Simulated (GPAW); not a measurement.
Two runs on PtSe2 (1T monolayer).

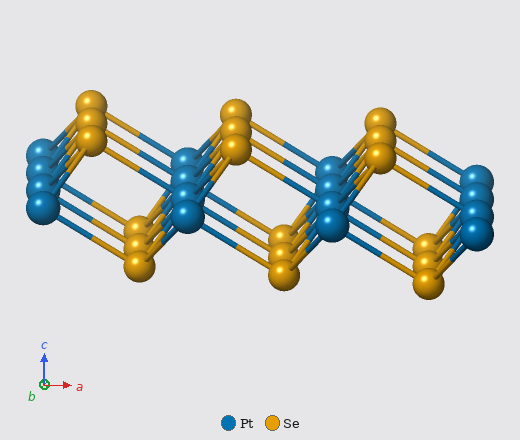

The structure (platinum blue, selenium orange). 3×3×1 cells are drawn. Some periodic images of atoms are drawn too.

The cell holds 3 atoms: 1 Pt and 2 Se. Its edges and angles: a = 3.669 Å, b = 3.669 Å, c = 14.100 Å, α = 90.0°, β = 90.0°, γ = 120.0°. Vacuum lies along c.

```xyz
3
Lattice="3.6686 0.0000 0.0000 -1.8343 3.1771 0.0000 0.0000 0.0000 14.1000" Properties=species:S:1:pos:R:3
Pt    0.0000    0.0000    7.0500
Se    0.0000    2.1181    8.3416
Se    1.8343    1.0590    5.7584
```

The structure was relaxed with LDA. The runs that relaxed it are not among those shown. Spin-orbit coupling is left out unless a run names it.

The first (GPAW, one-shot HSE06 on LDA, PAW, 9×9×1 mesh, static) moved the gap on the mesh from 1.35 eV to 1.90 eV.

Question: What gap does the second give (GPAW, one-shot Hartree-Fock on LDA, PAW, 9×9×1 mesh, static)?

5.81 eV, that is +3.92 eV from the first. Without screening, exchange opens the gap far too much.

Wall times in the study that this comes from, which may hold more runs than are used here (GPAW, PtSe2, 3 atoms, k-mesh 9×9×1, cutoff 450 eV), all on 16 MPI ranks of Arm Neoverse V2, shared host:

| run | level | wall time |
| --- | --- | --- |
| SCF | LDA | 4.8 s |
| hybrid levels | HSE06 on LDA | 3.1 s |
| hybrid levels | Hartree-Fock on LDA | 3.5 s |

Each time is that of one step. Some steps read the files of earlier runs, which need not all be listed here.

[Paths, hosts, dates, memory and timing lines, banners, echoed tables and standing remarks are left out of the program output.]

[Logs are printed without paths, hosts, clocks, repeated set-up lines and the standing remarks that a program may print on its own settings, such as how far it seeks lower states.]

[Runs of the session that timed out or met a known fault of the program may be left out.]

[Hosts, paths, dates, database ids (printed as entryN), source tags and the programs' standing remarks are cut or masked in the printed files.]
